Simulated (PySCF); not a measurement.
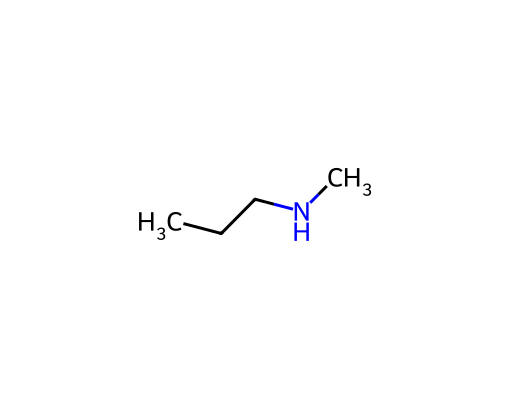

Structural formula above. The geometry was computed by an optimisation with PBE0-D3(BJ)/def2-SVP. No frequency run is at hand to confirm it as a minimum.

Describe the 3D structure.

Formula C4H11N. As SMILES it reads `CCCNC`. It has no ring. Among its groups: secondary amine. The point group is C1. Coordination: 4 C tetrahedral; 1 N trigonal pyramidal.

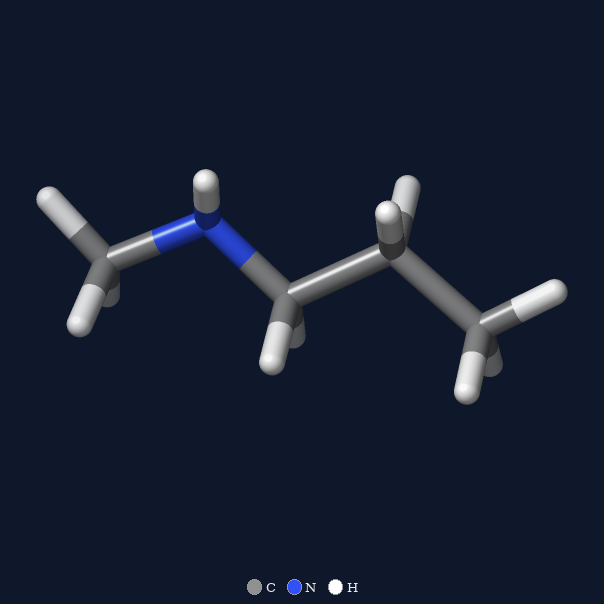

Timing: the PBE0-D3(BJ)/def2-SVP geometry optimisation behind this (16 atoms in its input) took 31 s (wall time) on one thread of Intel Xeon at 2.3 GHz, with a peak memory of 0.54 GiB. The host was shared, so the time is rough.
